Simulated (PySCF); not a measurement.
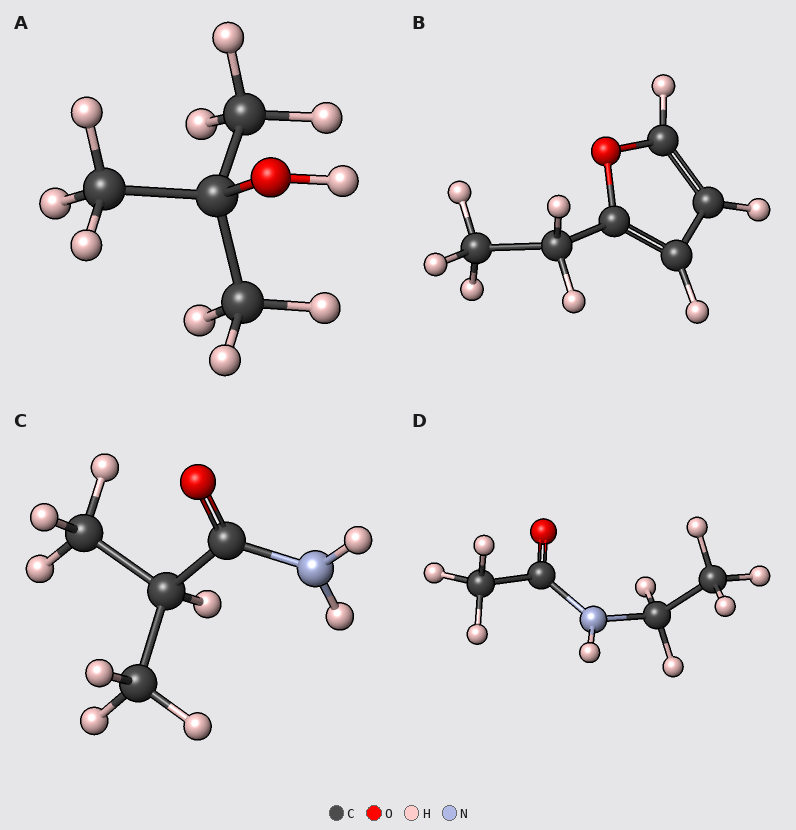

Figure drawn from computed geometries.

Question: Which panel belongs to which SMILES?
(1) CC(C)C(N)=O
(2) CC(C)(C)O
(3) CCNC(C)=O
(4) CCc1ccco1

Answer: A is (2), B is (4), C is (1), D is (3).

Cost: 4 timed runs behind this (inputs of 15 atoms) took 33 to 85 s of wall time each, on one thread of Intel Xeon at 2.3 GHz (where recorded). Some hosts were shared with other jobs.
